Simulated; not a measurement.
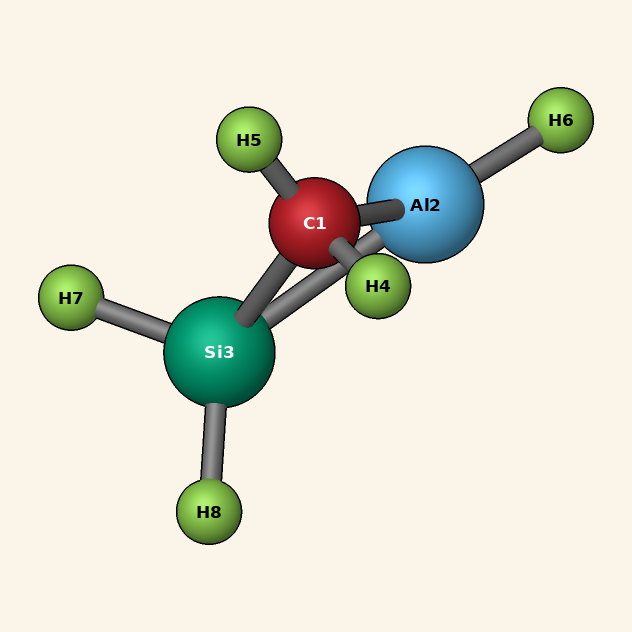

The questions are on Mulliken charges. The computed structure is the end point of a PBE0-D4/def2-TZVP optimisation. No frequency run is at hand to confirm it as a minimum. Method: RKS PBE0-D4/def2-TZVP.

Give the Mulliken charges atom by atom.

```tsv
atom	value (e)
C1	−0.52
Al2	0.32
Si3	0.00
H4	0.14
H5	0.15
H6	−0.06
H7	−0.02
H8	−0.02
```

Mulliken values depend strongly on the basis set and can even reverse the polarity of a bond.

The PBE0-D4/def2-TZVP run behind this (8 atoms in its input) took 14 s (wall time) on 2 threads of Arm Neoverse V1. The host was shared with other jobs. The program was a development build.
